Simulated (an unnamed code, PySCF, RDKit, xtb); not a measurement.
# Which structure has the formula CuSiNH2OF2?, part 3 of 3

Given the formula CuSiNH2OF2 and nothing else, which arrangement of the atoms is the most stable in the gas at 298.15 K, and what are its properties?

xtb, the unnamed code and PySCF; isolated molecules.

### Step 15. Frequencies after a tight-binding relaxation (GFN2-xTB)

start.xyz

```xyz
8
c365a
Cu    -1.591447     0.001891     1.819712
F      0.915696     1.778737    -0.332878
F      0.555582    -0.614168    -1.197044
N      0.501415    -0.199872     1.499680
O     -1.569645     0.667822    -0.041193
Si     0.000669     0.459103    -0.117616
H      0.918373    -1.131653     1.460055
H      1.151399     0.399276     2.011719
```

Command:

```bash
xtb start.xyz --gfn 2 --ohess tight
```

The program printed (excerpt; [...] marks lines left out):

```text
[...]
         ::                     SUMMARY                     ::
         :::::::::::::::::::::::::::::::::::::::::::::::::::::
         :: total energy             -23.281874924315 Eh    ::
         :: gradient norm              0.000085233118 Eh/a0 ::
         :: HOMO-LUMO gap              5.327312461435 eV    ::
         ::.................................................::
         :: SCC energy               -23.379202834616 Eh    ::
         :: -> isotropic ES            0.090049683358 Eh    ::
         :: -> anisotropic ES          0.000112925811 Eh    ::
         :: -> anisotropic XC         -0.014467968823 Eh    ::
         :: -> dispersion             -0.005361053144 Eh    ::
         :: repulsion energy           0.097327910301 Eh    ::
         :: add. restraining           0.000000000000 Eh    ::
         :: total charge              -0.000000000000 e     ::
         :::::::::::::::::::::::::::::::::::::::::::::::::::::
[...]
          | TOTAL ENERGY              -23.281874924320 Eh   |
          | TOTAL ENTHALPY            -23.236930248709 Eh   |
          | TOTAL FREE ENERGY         -23.278701454234 Eh   |
          | GRADIENT NORM               0.000085414164 Eh/α |
[...]
```

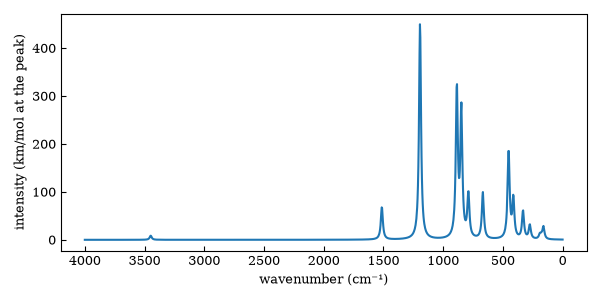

Harmonic infrared spectrum, unscaled, lines broadened by 10 cm⁻¹.

### Step 16. Electronic excitations (TD-CAM-B3LYP/def2-SVPD)

An in-house driver calls PySCF's response routines at TD-CAM-B3LYP/def2-SVPD; it has no typed input.

The program printed:

```text
coarse grid: 39696 points
cycle   1  E = -2260.1748562244  dE =  3.863e-01  |g| = 1.583e+00  |ddm| = 4.680e+00
cycle   2  E = -2259.4625298985  dE =  7.123e-01  |g| = 2.484e+00  |ddm| = 4.768e+00
cycle   3  E = -2260.5484399371  dE = -1.086e+00  |g| = 3.407e-01  |ddm| = 2.749e+00
cycle   4  E = -2260.5673085433  dE = -1.887e-02  |g| = 1.515e-01  |ddm| = 4.015e-01
cycle   5  E = -2260.5709075793  dE = -3.599e-03  |g| = 3.949e-02  |ddm| = 2.717e-01
cycle   6  E = -2260.5711691737  dE = -2.616e-04  |g| = 1.133e-02  |ddm| = 7.315e-02
cycle   7  E = -2260.5712089813  dE = -3.981e-05  |g| = 2.839e-03  |ddm| = 2.352e-02
cycle   8  E = -2260.5712192352  dE = -1.025e-05  |g| = 1.350e-03  |ddm| = 1.333e-02
cycle   9  E = -2260.5712211318  dE = -1.897e-06  |g| = 8.127e-04  |ddm| = 5.218e-03
final grid: 81120 points
cycle  10  E = -2260.5713960465  dE = -5.288e-07  |g| = 8.740e-04  |ddm| = 3.386e-03
cycle  11  E = -2260.5713961379  dE = -9.140e-08  |g| = 1.107e-03  |ddm| = 2.019e-03
cycle  12  E = -2260.5713964073  dE = -2.695e-07  |g| = 1.636e-04  |ddm| = 1.035e-03
cycle  13  E = -2260.5713964524  dE = -4.509e-08  |g| = 1.739e-04  |ddm| = 9.302e-04
cycle  14  E = -2260.5713964776  dE = -2.520e-08  |g| = 3.739e-05  |ddm| = 9.814e-04
cycle  15  E = -2260.5713964779  dE = -3.206e-10  |g| = 1.198e-05  |ddm| = 9.376e-05
converged SCF energy = -2260.5713964779

Static polarisability (au): isotropic 49.765, principal 44.395 47.553 57.349

Singlet excitations
state   eV       nm        f      main configurations
  1   2.3849    519.9   0.00286   H->L 0.91
  2   2.9477    420.6   0.00381   H-1->L 0.77, H-5->L 0.11
  3   3.0663    404.3   0.01052   H-2->L 0.91
  4   3.2373    383.0   0.00106   H-3->L 0.91
  5   3.2522    381.2   0.00275   H-4->L 0.88
  6   5.0848    243.8   0.00011   H->L+1 0.92
  7   5.4304    228.3   0.00623   H-5->L 0.81, H-1->L 0.14
  8   5.8010    213.7   0.02602   H->L+2 0.69, H-6->L 0.12

Triplet excitations (Tamm-Dancoff, eV): 1.8590 2.6267 2.6628
```

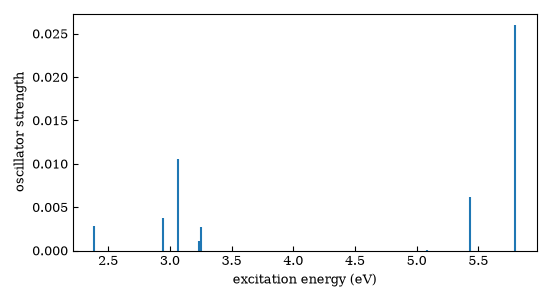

Vertical excitations as sticks.

The roots found:

```csv
excited state,energy (eV),strength
1,2.385,0.0029
2,2.948,0.0038
3,3.066,0.0105
4,3.237,0.0011
5,3.252,0.0027
6,5.085,0.0001
7,5.430,0.0062
8,5.801,0.0260
```

### Step 17. NMR shieldings (GIAO PBE0/pcSseg-1)

An in-house driver calls PySCF's response routines at GIAO PBE0/pcSseg-1; it has no typed input.

The program printed:

```text
coarse grid: 39696 points
cycle   1  E = -2259.1214900255  dE =  1.056e+00  |g| = 3.311e+00  |ddm| = 3.039e+00
cycle   2  E = -2253.2600548879  dE =  5.861e+00  |g| = 7.191e+00  |ddm| = 4.629e+00
cycle   3  E = -2259.8696900380  dE = -6.610e+00  |g| = 1.531e+00  |ddm| = 4.038e+00
cycle   4  E = -2260.0157809740  dE = -1.461e-01  |g| = 9.606e-01  |ddm| = 1.290e+00
cycle   5  E = -2260.1869239367  dE = -1.711e-01  |g| = 1.116e-01  |ddm| = 6.222e-01
cycle   6  E = -2260.1891868497  dE = -2.263e-03  |g| = 5.476e-02  |ddm| = 1.460e-01
cycle   7  E = -2260.1897122217  dE = -5.254e-04  |g| = 2.347e-02  |ddm| = 4.861e-02
cycle   8  E = -2260.1898217691  dE = -1.095e-04  |g| = 4.288e-03  |ddm| = 1.740e-02
cycle   9  E = -2260.1898301338  dE = -8.365e-06  |g| = 2.158e-03  |ddm| = 7.598e-03
final grid: 81120 points
cycle  10  E = -2260.1899680537  dE = -9.767e-08  |g| = 4.558e-03  |ddm| = 3.786e-03
cycle  11  E = -2260.1899603874  dE =  7.666e-06  |g| = 1.155e-02  |ddm| = 4.891e-03
cycle  12  E = -2260.1899698087  dE = -9.421e-06  |g| = 2.889e-04  |ddm| = 3.117e-03
cycle  13  E = -2260.1899698325  dE = -2.383e-08  |g| = 1.899e-04  |ddm| = 3.597e-04
cycle  14  E = -2260.1899698468  dE = -1.424e-08  |g| = 8.608e-05  |ddm| = 4.105e-04
cycle  15  E = -2260.1899698487  dE = -1.901e-09  |g| = 2.300e-05  |ddm| = 1.285e-04
cycle  16  E = -2260.1899698488  dE = -1.005e-10  |g| = 2.682e-06  |ddm| = 2.123e-05
converged SCF energy = -2260.1899698488

GIAO shielding tensors (ppm)
atom      isotropic    diamagn.    paramagn.     s11        s22        s33       span
  0 Cu    1509.605    2408.082    -898.476   1311.042   1559.235   1658.539    347.497
  1 F      322.407     470.692    -148.285    273.621    292.282    401.319    127.697
  2 F      322.401     471.683    -149.282    273.599    292.305    401.300    127.701
  3 N      232.992     320.505     -87.513    204.604    216.941    277.431     72.828
  4 O      228.148     391.073    -162.925    132.118    176.607    375.719    243.601
  5 Si     423.423     877.875    -454.452    350.791    383.157    536.323    185.532
  6 H       29.731      31.169      -1.437     23.993     24.374     40.826     16.833
  7 H       29.731      30.177      -0.446     23.987     24.374     40.832     16.845
```

Isotropic shieldings (absolute, not shifts):

```csv
atoms,shielding (ppm)
Cu1,1509.6
F2,322.4
F3,322.4
N4,233.0
O5,228.1
Si6,423.4
H7,29.73
H8,29.73
```

### Step 18. The cation at the same geometry (PBE0/def2-SVPD)

input.yaml

```yaml
crystal:
  periodic: [false, false, false]
  atoms:
    - symbol: Cu
      position_ang: [-1.591447, 0.001891, 1.819712]
    - symbol: F
      position_ang: [0.915696, 1.778737, -0.332878]
    - symbol: F
      position_ang: [0.555582, -0.614168, -1.197044]
    - symbol: "N"
      position_ang: [0.501415, -0.199872, 1.499680]
    - symbol: O
      position_ang: [-1.569645, 0.667822, -0.041193]
    - symbol: Si
      position_ang: [0.000669, 0.459103, -0.117616]
    - symbol: H
      position_ang: [0.918373, -1.131653, 1.460055]
    - symbol: H
      position_ang: [1.151399, 0.399276, 2.011719]
basis:
  gaussian: {orbitals: def2-SVPD}
total_charge: 1
magnetization: {spin_polarized: true, initial_magnetization: 1}
hamiltonian: {xc: {name: PBE0}}
```

Command:

```bash
dft run input.yaml --threads 2 --pin off --max-ram 4350MiB --events-out events.jsonl --progress --plain --runs-dir runs
```

The program printed (excerpt; [...] marks lines left out):

```text
Warning: RAYON_NUM_THREADS=2 ignored (pool sized by the plan → 2); use --threads N
[... 2 set-up lines as earlier in the session ...]
[...]
1608 factors; integrals over basis functions are off by at most 1.2e-3 eV
[...]
mean field -61484.69346721 eV, -2259.5208090978 hartree, gradient 2.5e-5 eV, S^2 0.758025; 4 other end points of the search recorded, 0 dependent functions left out
reference -61484.69351717 eV, -2259.5208109341 hartree; 39, 38 occupied and 124, 125 virtual orbitals, 1608 factors
Total energy: -61484.69351717 eV, -2259.5208109341 hartree
```

Wall time 11 s (2 threads of Intel Xeon 6975P-C (Granite Rapids), shared host); peak memory 0.71 GiB.

Difference from the parent: 9.01 eV.

### Step 19. The anion at the same geometry (PBE0/def2-SVPD)

Edit input.yaml of step 18 so:

```diff
@@ -9,3 +9,3 @@
       position_ang: [0.555582, -0.614168, -1.197044]
-    - symbol: "N"
+    - symbol: N
       position_ang: [0.501415, -0.199872, 1.499680]
@@ -21,4 +21,5 @@
   gaussian: {orbitals: def2-SVPD}
-total_charge: 1
+scf: {lower_state_search: "off"}
+hamiltonian: {xc: {name: PBE0}}
 magnetization: {spin_polarized: true, initial_magnetization: 1}
-hamiltonian: {xc: {name: PBE0}}
+total_charge: -1
```

Command:

```bash
dft run input.yaml --threads 2 --pin off --max-ram 4350MiB --events-out events.jsonl --progress --plain --runs-dir runs
```

The program printed (excerpt; [...] marks lines left out):

```text
Warning: RAYON_NUM_THREADS=2 ignored (pool sized by the plan → 2); use --threads N
[... 2 set-up lines as earlier in the session ...]
[...]
1608 factors; integrals over basis functions are off by at most 1.2e-3 eV
[...]
mean field -61494.45775851 eV, -2259.8796401847 hartree, gradient 7.0e-6 eV, S^2 0.753376; 0 other end points of the search recorded, 0 dependent functions left out
reference -61494.45779624 eV, -2259.8796415714 hartree; 40, 39 occupied and 123, 124 virtual orbitals, 1608 factors
Total energy: -61494.45779624 eV, -2259.8796415714 hartree
Checks for a lower state left out: stability, starts, cluster_reference, orbital_swaps, neighbouring_geometries, increment
```

Wall time 4.5 s (2 threads of Intel Xeon 6975P-C (Granite Rapids), shared host); peak memory 0.54 GiB.

Parent less the species with the added electron: 0.76 eV.

### Step 20. The triplet at the same geometry (PBE0/def2-SVPD)

input.yaml

```yaml
crystal:
  periodic: [false, false, false]
  atoms:
    - {symbol: Cu, position_ang: [-1.591447, 0.001891, 1.819712]}
    - {symbol: F, position_ang: [0.915696, 1.778737, -0.332878]}
    - {symbol: F, position_ang: [0.555582, -0.614168, -1.197044]}
    - {symbol: "N", position_ang: [0.501415, -0.199872, 1.499680]}
    - {symbol: O, position_ang: [-1.569645, 0.667822, -0.041193]}
    - {symbol: Si, position_ang: [0.000669, 0.459103, -0.117616]}
    - {symbol: H, position_ang: [0.918373, -1.131653, 1.460055]}
    - {symbol: H, position_ang: [1.151399, 0.399276, 2.011719]}
basis:
  gaussian: {orbitals: def2-SVPD}
magnetization: {spin_polarized: true, initial_magnetization: 2}
hamiltonian: {xc: pbe0}
```

Command:

```bash
dft run input.yaml --threads 2 --pin off --max-ram 4350MiB --events-out events.jsonl --progress --plain --runs-dir runs
```

The program printed (excerpt; [...] marks lines left out):

```text
Warning: RAYON_NUM_THREADS=2 ignored (pool sized by the plan → 2); use --threads N
[... 2 set-up lines as earlier in the session ...]
[...]
1608 factors; integrals over basis functions are off by at most 1.2e-3 eV
[...]
mean field -61491.64730160 eV, -2259.7763577981 hartree, gradient 2.1e-5 eV, S^2 2.003443; 6 other end points of the search recorded, 0 dependent functions left out
reference -61491.64734316 eV, -2259.7763593256 hartree; 40, 38 occupied and 123, 125 virtual orbitals, 1608 factors
Total energy: -61491.64734316 eV, -2259.7763593256 hartree
```

It took 13 s on 2 threads of Intel Xeon 6975P-C (Granite Rapids), shared host; peak memory 0.71 GiB.

It lies 2.05 eV above the singlet.

### Step 21. What came out

The summary covers parts 1 to 3.

```
                                                        quantity                                                                                value
                                          lowest structure found                                            [F][Si]1([F])[NH2][Cu][O]1 ‡, singlet, Cs
                                                   next finalist                      [NH2][Si]([F])([F])[O][Cu] ‡, singlet, 0.4 kcal/mol higher in G
                       share at equilibrium, among the finalists                                                                               65.8 %
                                                          funnel  98 starts, 76 minima at GFN2-xTB, 20 screening runs, 1 rescued, 4 relaxed, 3 ranked
harmonic wavenumbers, lowest and highest (B3LYP-D3(BJ)/def2-SVP)                                                                     54 and 3576 cm⁻¹
                             rotational constants, same geometry                                                        0.1317, 0.04292, 0.04289 cm⁻¹
                                  dipole moment (PBE0/def2-SVPD)                                                                               6.39 D
                                    HOMO energy (PBE0/def2-SVPD)                                                                             -6.60 eV
                                    LUMO energy (PBE0/def2-SVPD)                                                                             -2.33 eV
                                  HOMO–LUMO gap (PBE0/def2-SVPD)                                                                              4.27 eV
                      lowest excitation (TD-CAM-B3LYP/def2-SVPD)                                                                  2.38 eV (f = 0.003)
                    strongest of the states computed, same level                                                                  5.80 eV (f = 0.026)
             lowest triplet excitation, same level, Tamm-Dancoff                                                                              1.86 eV
                                      vertical ionisation energy                                                                              9.01 eV
                                      vertical electron affinity                                                                              0.76 eV
                                   vertical triplet less singlet                                                                             +2.05 eV
```

The lowest structure found is `[F][Si]1([F])[NH2][Cu][O]1` ‡. Its margin of 0.4 kcal/mol is inside the likely error of CCSD(T)/def2-SVP + MP2/def2-TZVPP - MP2/def2-SVP with harmonic terms (about 1.5 kcal/mol), so the order of the first two is not settled. GFN2-xTB, r2SCAN-D4/def2-SVP, B3LYP-D3(BJ)/def2-SVP and MP2/def2-SVP already put its bonding pattern lowest among the structures in one piece; HF/STO-3G and HF/def2-SVP favour the singlet N[Si](F)(F)[O][Cu]. A large T1 diagnostic among the finalists warns that one reference determinant may not suffice. It concerns: the finalist [NH2][Si]([F])([F])[O][Cu] ‡ (singlet); the finalist [OH][Si]([F])([F])[NH][Cu] ‡ (singlet). Lowest found is not proven lowest: the search is finite, and each finalist counts with one conformer. Patterns outside the rules of the enumeration were met only by chance.

‡ marks the bonded skeleton alone, with all bonds drawn single: no Lewis structure was assigned that passes a check against the bond lengths.
